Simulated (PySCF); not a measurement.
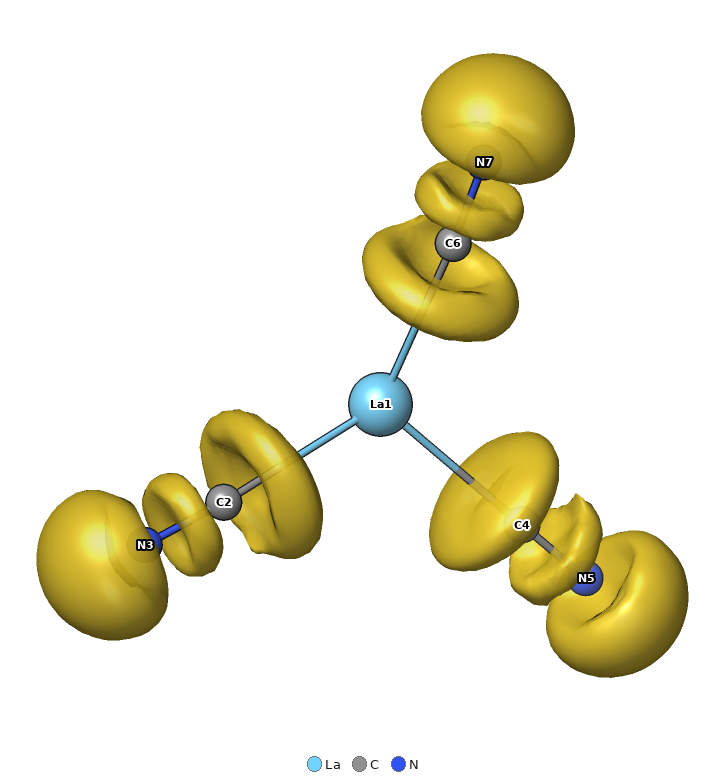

The picture shows: C₃LaN₃ (La(CN)3). Isosurface of the ELF at 0.8 (yellow), seen at a tilt. Core shells and regions of very low density are left out.

Core potentials replace the inner electrons of La.

Theory: PySCF, RKS PBE0, La def2-SVP with ECP46, C def2-SVP, N def2-SVP; non-relativistic Hamiltonian with scalar-relativistic core potentials where named; density fitting.

Input

```
mol = gto.M(atom='''
La    -0.00000    -0.00000    -0.35078
C      2.42274     0.00000     0.18692
N      3.58116     0.00000     0.32921
C     -1.21137     2.09816     0.18692
N     -1.79058     3.10138     0.32921
C     -1.21137    -2.09816     0.18692
N     -1.79058    -3.10138     0.32921''',
    basis={'La': 'def2-SVP', 'C': 'def2-SVP', 'N': 'def2-SVP'},
    ecp={'La': 'def2-SVP'},
    charge=0, spin=0)
mf = dft.RKS(mol, xc='PBE0')
mf.grids.atom_grid = (75, 302)  # f atoms: at least (60, 302), unpruned
mf = mf.density_fit()  # La def2-universal-JKFIT, C def2-universal-JKFIT, N def2-universal-JKFIT
mf.conv_tol = 1e-09; mf.max_cycle = 55
mf.kernel(dm0)
```

Run with:

```sh
OMP_NUM_THREADS=2 python run.py
```

Where are the electrons localised?

Answer. The ELF exceeds this value in three regions between bonded C–N atoms (shared pairs), three lobes of the valence shell of C pointing towards La and three lobes on N, pointing away from the bonds (lone pairs). Along the contacts the grid gives the following. C–N (1.17 Å): the ELF peaks at about 0.85 between the atoms: a multiple bond. C–La (2.48 Å): the ELF peaks at about 0.95 in the valence shell of C, 0.7 Å from its nucleus, and drops to about 0.30 between the two atoms.

The PySCF run behind this (7 atoms in its input) took 64 s of wall time on 2 threads of Intel Xeon at 2.5 GHz (Skylake/Cascade Lake). The host was shared with other jobs, which can slow a run.
